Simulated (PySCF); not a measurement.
## C5H6FP: excited-state calculation

System: C5H6FP.
Method: TDDFT B3LYP/def2-SVPD, vertical, gas phase, core orbitals frozen in the response (PySCF 2.14.0).

The geometry comes from this level: GFN2-xTB.

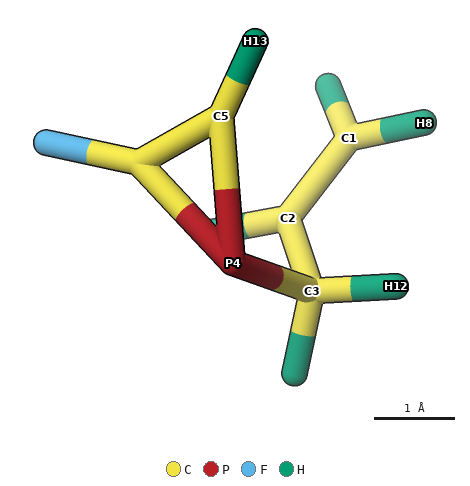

Fig. 1: The structure (stick view, seen at a tilt; atoms are numbered from 1 in the order of the input). Bond lengths as drawn: C–C 1.31 to 1.48 Å, C–F 1.32 Å, C–H 1.07 to 1.09 Å and C–P 1.82 to 1.90 Å.

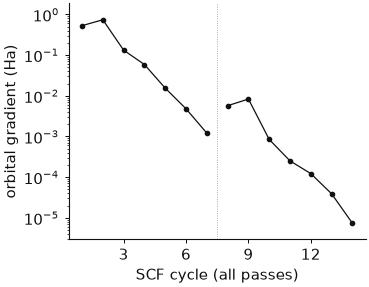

Fig. 2: Convergence of the self-consistent field: orbital gradient against the SCF cycle. The dotted line marks the change from a coarse to the final integration grid. The first 7 cycles use a coarse grid, the final grid takes over at cycle 8, and the field converges after 14 cycles in all.

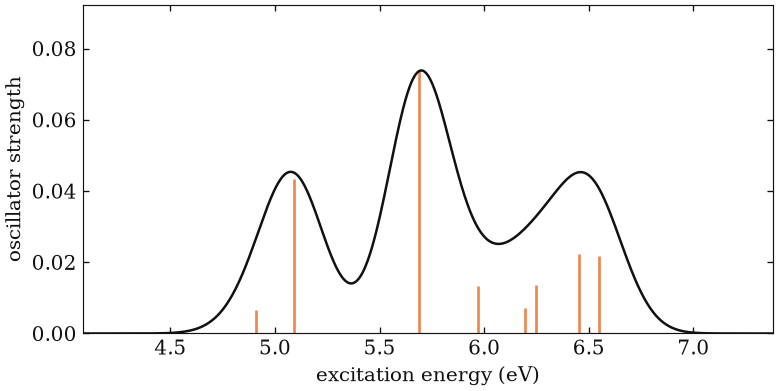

Fig. 3: Computed excitations as sticks (degenerate states added up, dark ones marked on the axis), with a Gaussian envelope of 0.35 eV full width at half maximum, scaled to the tallest. Of the 8 states the lowest lies at 4.91 eV (f = 0.007); the strongest line is at 5.69 eV, or 218 nm (f = 0.074).

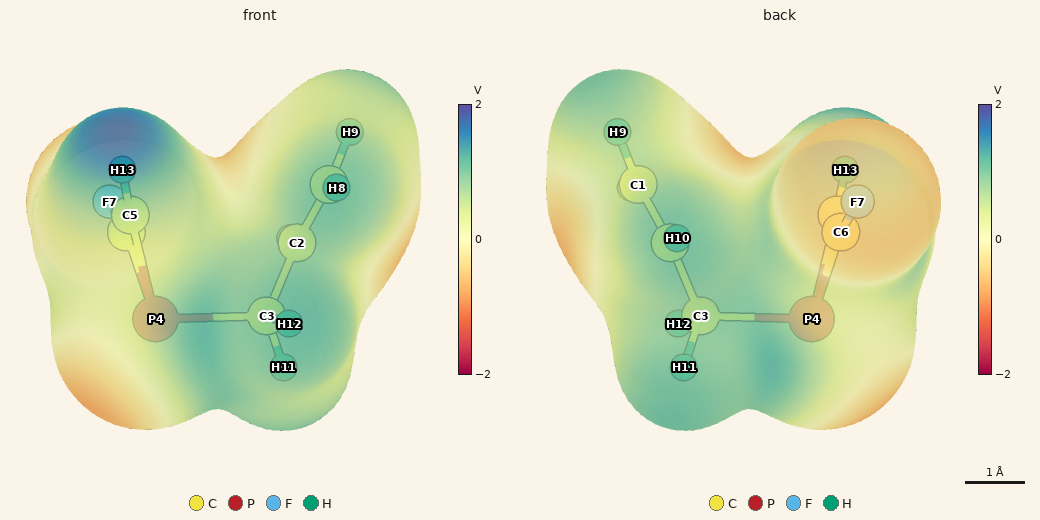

Fig. 4: The molecular electrostatic potential painted on the density surface at 0.004 e/bohr³, seen face on and from behind; the colour scale runs from red (negative) to blue (positive). Its dipole moment is 1.32 D.

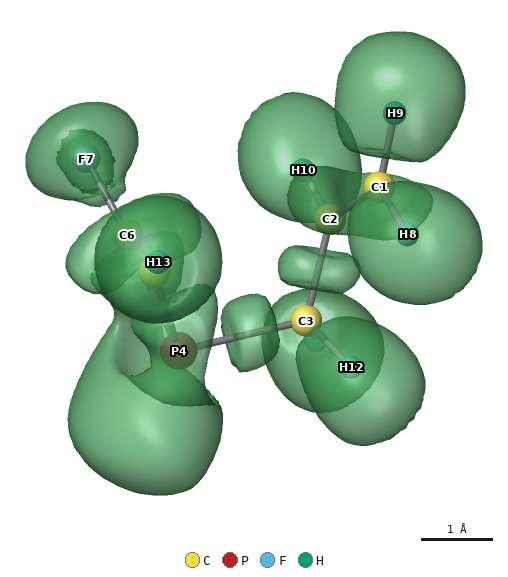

Fig. 5: Isosurface of the ELF at 0.75 (green), seen at an oblique angle. Only the valence region is drawn (cores and ρ < 0.01 e/Å³ removed). Values along some short contacts: C–C (1.31 Å): the ELF peaks at about 0.85 between the atoms (a double or triple bond). C–F (1.32 Å): the ELF peaks at about 0.85 between the atoms (a shared but strongly polarised pair).

These pictures come from the run below.

Input:
```
{"job": {"kind": "uv", "xc": "B3LYP", "basis": "def2-SVPD", "nstates": 8, "ntriplets": 3}, "charge": 0, "multiplicity": 1}
C     -1.678908     0.495601     0.588076
C     -0.858993    -0.533951     0.468207
C     -0.355729    -1.051833    -0.828670
P      1.435806    -0.549810    -1.204290
C      1.538007     1.152132    -0.470515
C      1.958151     0.230437     0.356241
F      2.462694     0.062303     1.565223
H     -2.061573     1.016148    -0.274889
H     -2.012115     0.850891     1.547863
H     -0.487453    -1.038178     1.351413
H     -0.374319    -2.145297    -0.848790
H     -0.960667    -0.687839    -1.663586
H      1.390712     2.199884    -0.604011
```

The first line tells a small driver script what to run in PySCF; the rest is the geometry in Å.

Launched with:
```bash
OMP_NUM_THREADS=1 python <driver script> task.json out
```

What the program printed:
```
coarse grid: 11864 points
cycle   1  E = -634.7797569392  dE =  9.238e-01  |g| = 5.273e-01  |ddm| = 6.133e+00
cycle   2  E = -634.7164047461  dE =  6.335e-02  |g| = 7.369e-01  |ddm| = 1.757e+00
cycle   3  E = -634.8400058893  dE = -1.236e-01  |g| = 1.319e-01  |ddm| = 1.075e+00
cycle   4  E = -634.8440233544  dE = -4.017e-03  |g| = 5.850e-02  |ddm| = 2.765e-01
cycle   5  E = -634.8448180880  dE = -7.947e-04  |g| = 1.538e-02  |ddm| = 8.906e-02
cycle   6  E = -634.8448669943  dE = -4.891e-05  |g| = 4.786e-03  |ddm| = 2.862e-02
cycle   7  E = -634.8448718947  dE = -4.900e-06  |g| = 1.208e-03  |ddm| = 7.590e-03
final grid: 111808 points
cycle   8  E = -634.9340298769  dE = -3.488e-05  |g| = 5.696e-03  |ddm| = 1.232e-01
cycle   9  E = -634.9340216805  dE =  8.196e-06  |g| = 8.296e-03  |ddm| = 1.985e-02
cycle  10  E = -634.9340376370  dE = -1.596e-05  |g| = 8.429e-04  |ddm| = 1.114e-02
cycle  11  E = -634.9340377837  dE = -1.467e-07  |g| = 2.511e-04  |ddm| = 1.333e-03
cycle  12  E = -634.9340377964  dE = -1.270e-08  |g| = 1.221e-04  |ddm| = 5.356e-04
cycle  13  E = -634.9340378000  dE = -3.522e-09  |g| = 3.898e-05  |ddm| = 2.212e-04
cycle  14  E = -634.9340378004  dE = -4.077e-10  |g| = 7.382e-06  |ddm| = 7.325e-05
converged SCF energy = -634.9340378004

Static polarisability (au): isotropic 82.879, principal 72.748 82.875 93.012

Singlet excitations
state   eV       nm        f      main configurations
  1   4.9113    252.4   0.00663   H->L 0.74, H->L+1 0.23
  2   5.0888    243.6   0.04347   H->L+1 0.74, H->L 0.21
  3   5.6903    217.9   0.07385   H->L+2 0.87
  4   5.9700    207.7   0.01345   H-1->L 0.59, H-1->L+1 0.31
  5   6.1968    200.1   0.00709   H-1->L+1 0.49, H->L+3 0.24, H-1->L 0.15
  6   6.2483    198.4   0.01353   H->L+3 0.62, H-1->L+1 0.13, H-2->L 0.09
  7   6.4531    192.1   0.02243   H->L+4 0.45, H-2->L 0.26, H-2->L+1 0.11
  8   6.5511    189.3   0.02170   H->L+4 0.46, H-2->L 0.39

Triplet excitations (Tamm-Dancoff, eV): 4.0830 4.2519 4.3233
```

Results in brief:

| quantity | value |
| --- | --- |
| outcome | converged |
| total energy | −634.934038 hartree |
| HOMO | −6.51 eV |
| LUMO | −0.65 eV |
| dipole moment | 1.32 D |
| mean polarisability | 82.88 a.u. |
| lowest singlet excitation | 4.91 eV |
| hardware | 1 CPU thread, shared host |
| wall time | 95 s |
| peak memory | 0.82 GiB |
